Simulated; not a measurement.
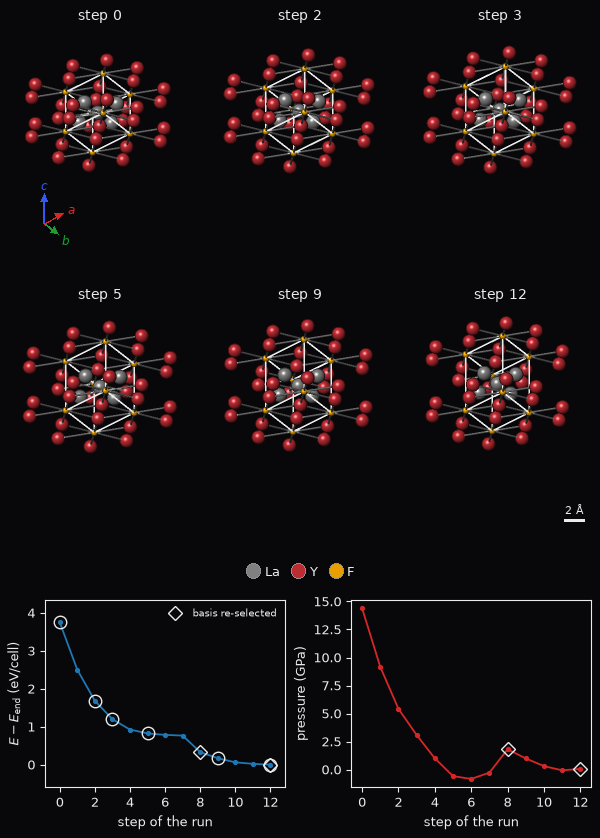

Frames of a relaxation of solid La3Y2F (a generated structure, set up in P6/mmm) (coarse preliminary run), marked on the history of the run. The picture is a ball-and-stick view of the cell of the calculation, seen from a free direction.

These are results of DFT PBE, scalar-relativistic, plane waves, PAW, not measurements. (plane-wave cutoff 420 eV; k-point mesh 3 × 3 × 4; occupations gaussian; smearing width 0.1 eV; no spin polarisation; cell and atoms relaxed; force threshold 0.04 eV/Å; at most 70 steps)

What happens along the run?

Answer. No atom moves by more than 0.005 Å relative to the cell. The drawn cell changes as follows: a = b 6.537 → 6.436 Å (−1.5 %), c 4.264 → 6.058 Å (+42.1 %); the volume changes by +37.7 %. Some distances before and after: La–Y 2.847 → 3.553 Å, F–Y 3.774 → 3.716 Å, La–La 3.268 → 3.218 Å. The space group stays P6/mmm (No. 191). After 10 accepted moves (12 points after the start) the energy has fallen by 3.748 eV per cell of the calculation. All forces vanish by symmetry, so only the cell relaxes. The pressure goes from 14.40 to 0.06 GPa. The SCF was repeated twice at an unchanged geometry on a basis and grid sized afresh for the cell, which shifted the energy by 0.434 eV per cell of the calculation at most. The run took 47 s on 1 thread of Intel(R) Xeon(R) 6975P-C (Granite Rapids), with other jobs on the host, peak memory 0.55 GiB. Energy changes below include the shifts from bases selected anew. From step 0 to 2: volume +18.6 %, energy −2.065 eV per cell of the calculation. From step 2 to 3: volume +8.4 %, energy −0.484 eV per cell of the calculation. From step 3 to 5: volume +9.5 %, energy −0.374 eV per cell of the calculation. From step 5 to 9: volume −2.3 %, energy −0.654 eV per cell of the calculation. From step 9 to 12: volume +0.2 %, energy −0.170 eV per cell of the calculation.

| step | E − E(0), meV/atom | pressure, GPa | volume, Å³/atom | note |
| --- | --- | --- | --- | --- |
| 0 | 0.00 | 14.40 | 26.295 |  |
| 1 | -207.91 | 9.17 | 28.640 |  |
| 2 | -344.23 | 5.42 | 31.185 |  |
| 3 | -424.83 | 3.09 | 33.794 |  |
| 4 | -470.46 | 1.00 | 36.081 |  |
| 5 | -487.21 | -0.58 | 37.021 |  |
| 6 | -493.73 | -0.83 | 36.323 |  |
| 7 | -496.80 | -0.27 | 35.392 |  |
| 8 | -569.19 | 1.81 | 35.392 | same geometry, new basis |
| 9 | -596.28 | 1.00 | 36.151 |  |
| 10 | -614.21 | 0.31 | 36.613 |  |
| 11 | -620.90 | -0.07 | 36.218 |  |
| 12 | -624.68 | 0.06 | 36.218 | same geometry, new basis |
